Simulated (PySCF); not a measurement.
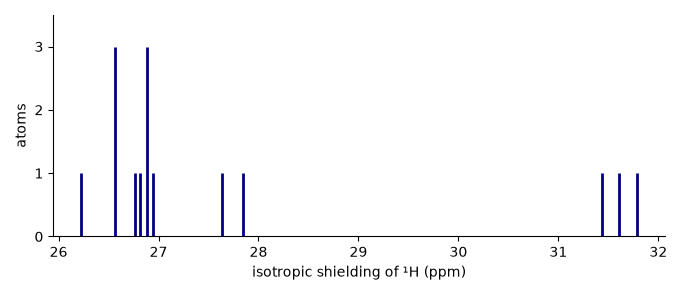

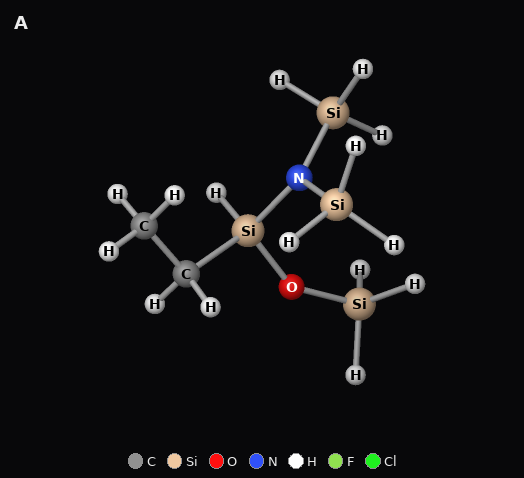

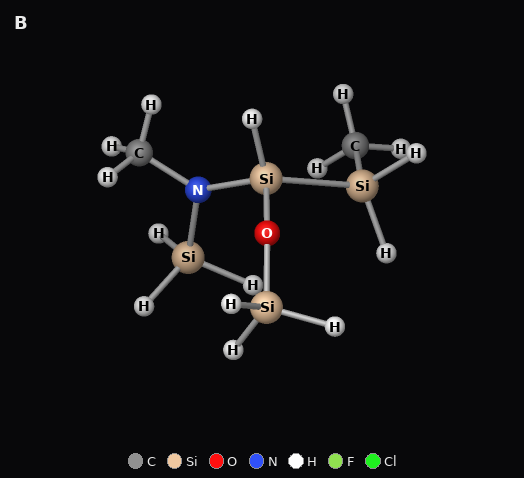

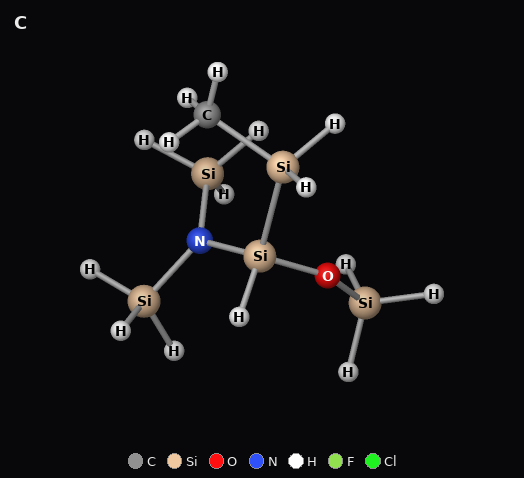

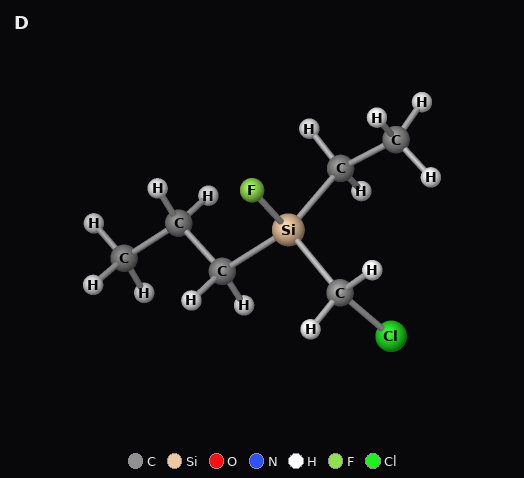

The sticks are computed shieldings of one of the molecules, for one fixed geometry (GFN2-xTB) with near-equal lines merged to their mean. Low shielding means a high chemical shift. Method: GIAO PBE0/pcSseg-1 NMR shielding, non-relativistic, gas phase (PySCF 2.14.0).

> Match the spectrum to a structure.

C, `C[SiH2][Si@H](O[SiH3])N([SiH3])[SiH3]`. Its 15 H atoms give lines at 26.22, 26.57 (3 atoms), 26.77, 26.82, 26.88 (3 atoms), 26.94, 27.63, 27.84, 31.44, 31.61, 31.79 ppm.

The geometry is semi-empirical. Around Si such bond lengths and angles can be off by a tenth of an ångström or more and by several degrees, and values that hang on the shape move with them.

Timing: 4 timed runs behind this (PBE0/pcSseg-1 NMR shielding; inputs of 23 atoms) took 70 to 99 s of wall time each, on one thread of Arm Neoverse V1. The hosts were shared with other jobs.
